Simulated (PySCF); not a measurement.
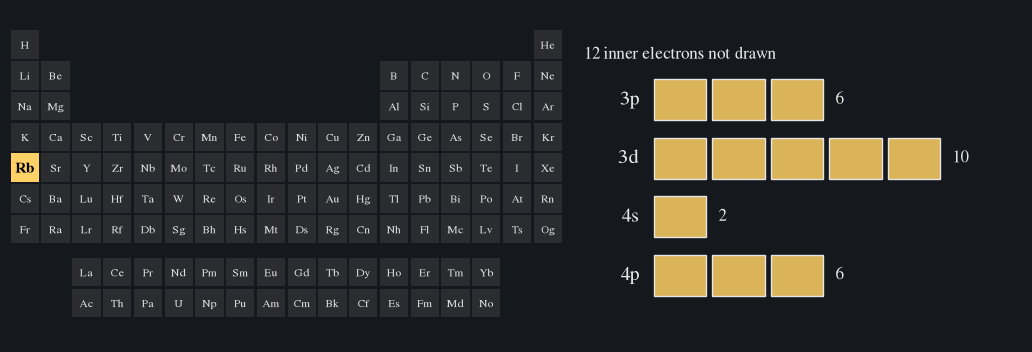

Fig. 1: Left, the place of rubidium in the periodic table; right, the outer shells of the nominal configuration: a box for each of the 2l + 1 orbitals, shaded by the share of the shell that is filled, with the electron count at the right.

Rb⁺: atomic calculation

System: Rb⁺, configuration 1s2 2s2 2p6 3s2 3p6 3d10 4s2 4p6, multiplicity 1.
Method: unrestricted HF, def2-TZVP with ECP28, scalar-relativistic core potential (PySCF).

## Input
```python
from pyscf import gto, scf, dft, mp, cc
import basis_set_exchange as bse
txt = bse.get_basis("def2-TZVP", elements=["Rb"], fmt="nwchem", header=False)
cut = txt.index("\nECP")
mol = gto.M(atom="Rb 0 0 0", charge=1, spin=0, symmetry="D2h",
            basis=gto.basis.parse(txt[:cut]),
            ecp={"Rb": gto.basis.parse_ecp(txt[cut:])})
mf = scf.UHF(mol)
mf.irrep_nelec = {'Ag': (1, 1), 'B1u': (1, 1), 'B2u': (1, 1), 'B3u': (1, 1)}
mf.kernel()
```

The script is an equivalent of what the driver set up; the driver computed the properties (radii, ⟨L²⟩, response) afterwards. It also set what the script leaves out: max_cycle = 50, level_shift = 0.5, guess = atom. It held the occupations shell by shell, which the script's counts by irreducible representation don't always enforce.

The run was one of a batch that the task file lists, launched with:
```bash
OMP_NUM_THREADS=1 python <driver script> TASK.json OUT
```

## Log (extracts)
```
damping factor = 0
level_shift factor = 0.5
DIIS = <class 'pyscf.scf.diis.CDIIS'>
diis_start_cycle = 1
diis_space = 10
diis_damp = 0
SCF conv_tol = 1e-09
SCF conv_tol_grad = None
number electrons alpha = 4  beta = 4
irrep_nelec {'Ag': (1, 1), 'B1g': (0, 0), 'B2g': (0, 0), 'B3g': (0, 0), 'B1u': (1, 1), 'B2u': (1, 1), 'B3u': (1, 1)}
alpha HOMO (B2u) = -0.827354795960109  LUMO (Ag) = 0.184855130520756
  HOMO = -0.82735479596  LUMO = 0.184855130521  gap/eV = 27.54364
cycle= 1 E= -23.6625381263395  delta_E= 0.101  |g|= 0.0141  |ddm|= 0.536
alpha HOMO (B1u) = -1.01430546245983  LUMO (Ag) = 0.360112928762511
  HOMO = -1.01430546246  LUMO = 0.360112928763  gap/eV = 37.39983
cycle= 2 E= -23.6627099485182  delta_E= -0.000172  |g|= 0.00532  |ddm|= 0.0146
alpha HOMO (B1u) = -1.01060439391575  LUMO (Ag) = 0.360587628556376
  HOMO = -1.01060439392  LUMO = 0.360587628556  gap/eV = 37.31204
cycle= 3 E= -23.6627381484758  delta_E= -2.82e-05  |g|= 0.00207  |ddm|= 0.00695
alpha HOMO (B3u) = -1.01071170434701  LUMO (Ag) = 0.360631774792849
  HOMO = -1.01071170435  LUMO = 0.360631774793  gap/eV = 37.31616
cycle= 4 E= -23.6627427439489  delta_E= -4.6e-06  |g|= 0.000735  |ddm|= 0.00298
alpha HOMO (B2u) = -1.01072725069737  LUMO (Ag) = 0.360633821250716
  HOMO = -1.0107272507  LUMO = 0.360633821251  gap/eV = 37.31664
cycle= 5 E= -23.66274333046  delta_E= -5.87e-07  |g|= 0.000258  |ddm|= 0.00098
alpha HOMO (B2u) = -1.01072489203361  LUMO (Ag) = 0.36063410868911
  HOMO = -1.01072489203  LUMO = 0.360634108689  gap/eV = 37.31658
cycle= 6 E= -23.6627434027662  delta_E= -7.23e-08  |g|= 8.93e-05  |ddm|= 0.000332
alpha HOMO (B1u) = -1.01072493013993  LUMO (Ag) = 0.360634088765229
  HOMO = -1.01072493014  LUMO = 0.360634088765  gap/eV = 37.31658
cycle= 7 E= -23.662743411469  delta_E= -8.7e-09  |g|= 3.1e-05  |ddm|= 0.000111
alpha HOMO (B1u) = -1.01072506641619  LUMO (Ag) = 0.360634083973412
  HOMO = -1.01072506642  LUMO = 0.360634083973  gap/eV = 37.31658
cycle= 8 E= -23.6627434125198  delta_E= -1.05e-09  |g|= 1.08e-05  |ddm|= 3.69e-05
alpha HOMO (B1u) = -1.01072507031711  LUMO (Ag) = 0.360634084341239
  HOMO = -1.01072507032  LUMO = 0.360634084341  gap/eV = 37.31658
cycle= 9 E= -23.6627434126468  delta_E= -1.27e-10  |g|= 3.75e-06  |ddm|= 1.24e-05
converged SCF energy = -23.6627434126468  <S^2> = -8.8817842e-15  2S+1 = 1
```

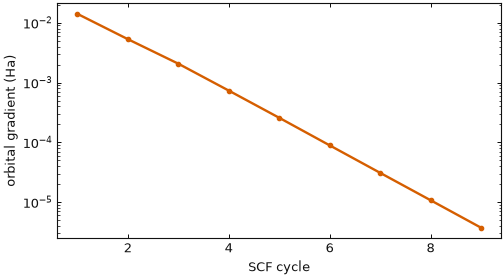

Fig. 2: Convergence: orbital gradient against the SCF cycle. The residual falls at every step. It goes from 0.014 to 3.8×10⁻⁶ in 9 steps.

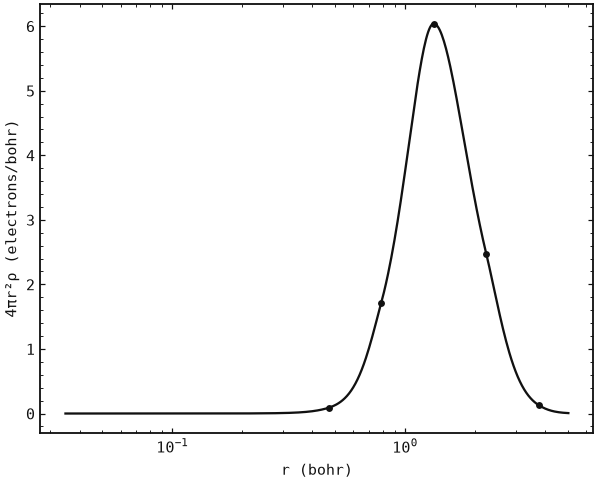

Fig. 3: Spherically averaged radial density 4πr²ρ of the mean field (valence electrons alone, under a core potential); markers are the stored points, which are sparse, and the line is a monotone interpolation between them. The largest stored value is 6.04 electrons/bohr at r = 1.3 bohr. Root-mean-square radii of the shells: 4s 1.58, 4p 1.85 bohr.

## Key numbers

- outcome: converged
- total energy (valence electrons, under a core potential): −23.662743 hartree
- SCF iterations: 9
- hardware: 1 thread of Arm Neoverse V2, 23 GiB of memory available, shared host

## Remarks

Limits: level shift left on, which raises the virtual orbital energies.

Run time: the PySCF run behind this took 0.1 s (wall time) on one thread of Arm Neoverse V2. The machine was shared with other jobs. Work shared with other runs, such as the integrals, isn't counted.
